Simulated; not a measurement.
**What a change does: single-point calculation on C$_{3}$H$_{5}$**

System: C$_{3}$H$_{5}$, charge +1.
Method of run 1: RHF-CCSD(T), frozen core/def2-TZVPP.

The geometry: displaced from a GFN2-xTB structure. Text and figures count atoms from 1; the logs count them from 0 in places.

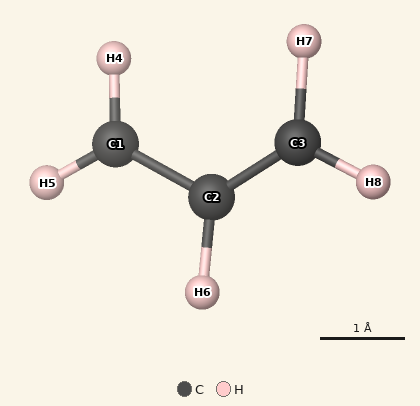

Fig. 1: The structure as given in the input (ball-and-stick view, seen at a tilt; atoms are numbered from 1 in the order of the input).

Input file, run 1:
```yaml
crystal:
  periodic: [false, false, false]
  atoms:
    - {symbol: C, position_ang: [-0.428300, 0.922000, -0.654200]}
    - {symbol: C, position_ang: [0.276900, 0.233600, 0.352500]}
    - {symbol: C, position_ang: [0.341000, -1.074900, 0.406500]}
    - {symbol: H, position_ang: [-1.026600, 0.406000, -1.326800]}
    - {symbol: H, position_ang: [-0.420000, 1.900200, -0.773900]}
    - {symbol: H, position_ang: [0.854000, 0.944200, 1.049900]}
    - {symbol: H, position_ang: [-0.350100, -1.767500, -0.331500]}
    - {symbol: H, position_ang: [0.835900, -1.613900, 1.196500]}
basis:
  gaussian: {orbitals: def2-TZVPP}
total_charge: 1
correlation: {method: ccsd_t}
output: {forces: true}
```

Hardware: 4 CPU threads, shared host.

Output (run 1):
```
Functional definition: HF
  exchange = exact_x
  correlation = 0
951 factors; integrals over basis functions are off by at most 9.8e-4 eV
mean field evaluation 1: about -3158.9984 eV, gradient 3.5e1 eV
mean field evaluation 2: about -3159.0024 eV, gradient 3.5e1 eV
mean field evaluation 4: about -3162.0846 eV, gradient 3.2e0 eV
mean field evaluation 8: about -3162.1182 eV, gradient 5.1e-4 eV
mean field evaluation 16: about -3162.1156 eV, gradient 2.6e-1 eV
mean field -3162.11816192 eV, -116.2056990898 hartree, gradient 1.9e-6 eV, S^2 0.000000; 0 other end points of the search recorded, 0 dependent functions left out; unrestricted orbitals would lower it
3 core orbitals not correlated: weight in the atoms' cores, before any rotation towards them, 1.000 or more for the frozen orbitals, at most 0.000 for the correlated occupied ones
reference -3162.11816192 eV, -116.2056990898 hartree; 8, 8 occupied and 152, 152 virtual orbitals, 951 factors
too little memory for Intel AMX tiles; the run may be slower
second order -12.24535118 eV of doubles, -0.00000000 eV of singles
cycle   1  -12.70399861 eV  change   -4.6e-1 eV  update   8.6e-2
cycle   2  -13.05698688 eV  change   -3.5e-1 eV  update   2.7e-2
cycle   3  -13.14603875 eV  change   -8.9e-2 eV  update   1.5e-2
cycle   4  -13.13872819 eV  change    7.3e-3 eV  update   4.3e-3
cycle   5  -13.13742052 eV  change    1.3e-3 eV  update   2.4e-3
cycle   6  -13.13775436 eV  change   -3.3e-4 eV  update   8.2e-4
cycle   7  -13.13760534 eV  change    1.5e-4 eV  update   4.1e-4
cycle   8  -13.13764059 eV  change   -3.5e-5 eV  update   1.7e-4
cycle   9  -13.13764939 eV  change   -8.8e-6 eV  update   4.8e-5
cycle  10  -13.13763862 eV  change    1.1e-5 eV  update   1.2e-5
cycle  11  -13.13764809 eV  change   -9.5e-6 eV  update   3.8e-6
perturbative correction -0.59791244 eV, -0.0219728769 hartree
the calculation of the forces begins
Total energy: -3175.85372245 eV, -116.7104716289 hartree
Atom 0 at    -0.428300     0.922000    -0.654200 Å, force     0.890903    -4.595383     1.878121 eV/Å
Atom 1 at     0.276900     0.233600     0.352500 Å, force     0.897809     6.355997     0.235013 eV/Å
Atom 2 at     0.341000    -1.074900     0.406500 Å, force    -2.745016    -5.449680    -1.535419 eV/Å
Atom 3 at    -1.026600     0.406000    -1.326800 Å, force    -1.033082    -1.224325    -1.311081 eV/Å
Atom 4 at    -0.420000     1.900200    -0.773900 Å, force     0.286259     4.720589    -0.180152 eV/Å
Atom 5 at     0.854000     0.944200     1.049900 Å, force    -0.770313    -1.559685    -0.856832 eV/Å
Atom 6 at    -0.350100    -1.767500    -0.331500 Å, force     2.006618     1.853433     1.732930 eV/Å
Atom 7 at     0.835900    -1.613900     1.196500 Å, force     0.466822    -0.100946     0.037419 eV/Å
Dipole moment:    -0.088994     0.002373    -0.108892 e Å
```

For run 2 the input was changed thus:
```diff
-correlation: {method: ccsd_t}
+hamiltonian: {xc: {name: BHLYP}, dispersion: d4}
```

How does run 2 compare with run 1?

The total energies belong to different models, so their difference says nothing on which is more stable or more accurate. The largest force goes from 6.423 to 5.983 eV/Å.

Output (run 2):
```
Functional definition: BHLYP
  parameter a = 0.5
  exchange = (1 - a)*b88_x + a*exact_x
  correlation = lyp_c
958 factors; their error is unknown
mean field evaluation 1: about -3175.1403 eV, gradient 5.1e1 eV
mean field evaluation 2: about -3177.5628 eV, gradient 3.8e1 eV
mean field evaluation 4: about -3181.1932 eV, gradient 2.5e0 eV
mean field evaluation 8: about -3181.2168 eV, gradient 5.8e-2 eV
mean field evaluation 16: about -3181.2168 eV, gradient 1.1e-5 eV
mean field -3181.21682035 eV, -116.9075618416 hartree, gradient 1.1e-5 eV, S^2 0.000000; 0 other end points of the search recorded, 0 dependent functions left out
the calculation of the forces begins
reference -3181.21696651 eV, -116.9075672131 hartree; 11, 11 occupied and 152, 152 virtual orbitals, 958 factors
Total energy: -3181.30354897 eV, -116.9107490596 hartree
Atom 0 at    -0.428300     0.922000    -0.654200 Å, force     1.058976    -4.864902     2.157421 eV/Å
Atom 1 at     0.276900     0.233600     0.352500 Å, force     0.787244     5.930711    -0.054413 eV/Å
Atom 2 at     0.341000    -1.074900     0.406500 Å, force    -2.936793    -4.755509    -1.548850 eV/Å
Atom 3 at    -1.026600     0.406000    -1.326800 Å, force    -0.848925    -1.026018    -1.117820 eV/Å
Atom 4 at    -0.420000     1.900200    -0.773900 Å, force     0.279724     4.408090    -0.145680 eV/Å
Atom 5 at     0.854000     0.944200     1.049900 Å, force    -0.920643    -1.780483    -1.034067 eV/Å
Atom 6 at    -0.350100    -1.767500    -0.331500 Å, force     2.239056     2.027720     1.952207 eV/Å
Atom 7 at     0.835900    -1.613900     1.196500 Å, force     0.341361     0.060391    -0.208797 eV/Å
Dipole moment:    -0.107520     0.001362    -0.135053 e Å
```

The two runs side by side:

```csv
quantity,run 1,run 2
outcome,converged,converged
total energy (hartree),−116.710472,−116.910749
largest force (eV/Å),6.423,5.983
basis functions,163,163
wall time (shared host),29 s,0.95 s
```
